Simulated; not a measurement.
**CH₇BN₂: density, localisation and related maps**

Input file:

```
crystal:
  periodic: [false, false, false]
  atoms:
    - {symbol: B, position_ang: [-0.175494, -0.297065, 0.302734]}
    - {symbol: N, position_ang: [1.423745, 0.033802, 0.096952]}
    - {symbol: N, position_ang: [-0.259460, -1.208201, 1.273465]}
    - {symbol: H, position_ang: [1.822763, -0.587690, 0.801177]}
    - {symbol: C, position_ang: [-1.093100, 0.536355, -0.678429]}
    - {symbol: H, position_ang: [1.786273, -0.205322, -0.821390]}
    - {symbol: H, position_ang: [1.681667, 0.995611, 0.297847]}
    - {symbol: H, position_ang: [-1.189186, -1.521895, 1.523485]}
    - {symbol: H, position_ang: [-2.146983, 0.300210, -0.521866]}
    - {symbol: H, position_ang: [-0.869957, 0.335300, -1.733531]}
    - {symbol: H, position_ang: [-0.980268, 1.618796, -0.540445]}
basis:
  gaussian: {orbitals: def2-TZVPP}
hamiltonian: {xc: pbe0, dispersion: d4}
output: {orbitals: {seedname: orbitals}}
```

Launched as:

```sh
dft run in.yaml --threads 4 --pin off --events-out ev --progress --plain --max-ram 9574MiB
```

The product side of a reaction path; geometry: PBE0-D4/def2-TZVP.

All numbers below come from an electronic-structure code, RKS PBE0-D4/def2-TZVPP.

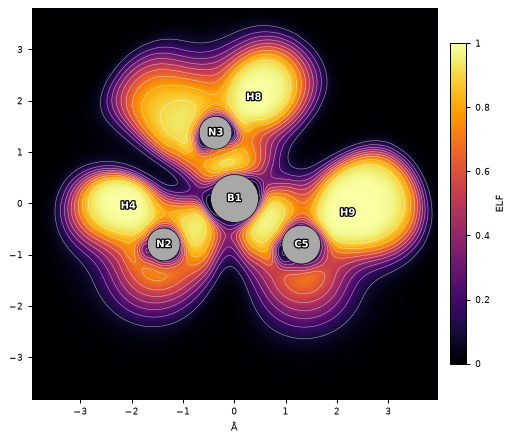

Figure 1. Electron localisation function on the plane of atoms N2, B1 and C5. Grey discs cover the atomic cores.

Interpret the plot.

Answer. The section cuts through B, N, H and C sites. B–N (1.33 Å): the ELF peaks at about 0.90 between the atoms: a polar covalent bond. C–B (1.58 Å): the ELF peaks at about 0.95 between the atoms, as expected for localised, covalent bonding. N–H (1.01 Å): the ELF climbs to about 1 towards the hydrogen, as it does in any bond to H; an ordinary covalent bond to hydrogen. C–H (1.09 Å): the ELF climbs to about 1 towards the hydrogen; an ordinary covalent bond to hydrogen. The ELF also peaks beside N3, away from the bonds: lone-pair regions.

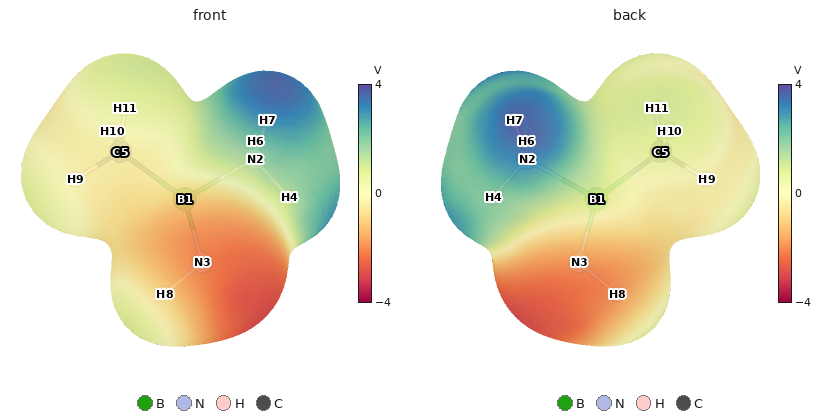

Figure 2. The molecular electrostatic potential painted on the density surface at 0.004 e/bohr³, seen from the front and from behind; red is negative and blue positive.

Describe the electrostatic potential map.

Answer. The most negative region (about −2.9 V, or −67 kcal/mol for a unit charge) lies over N3, the most positive (about +3.7 V, or +85 kcal/mol for a unit charge) over H6 and H7. N3 is a likely acceptor of a hydrogen bond.

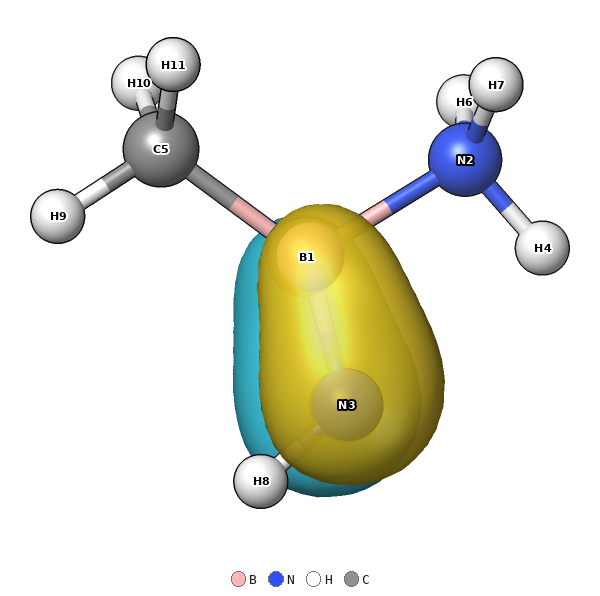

Figure 3. The HOMO−1 at ±0.2 Å⁻³ᐟ² (yellow and cyan are the two phases), seen at a tilt.

What is the character of this orbital?

Answer. It lies mainly on N3 (about 60 %) and B1 (about 25 %); π-bonding across N3–B1. Its energy is −6.28 eV.

The PBE0-D4/def2-TZVPP run behind this (11 atoms in its input) took 3.2 s of wall time on 4 threads of Intel Xeon at 2.5 GHz. The host was shared, so the time is rough. The program was a development build.
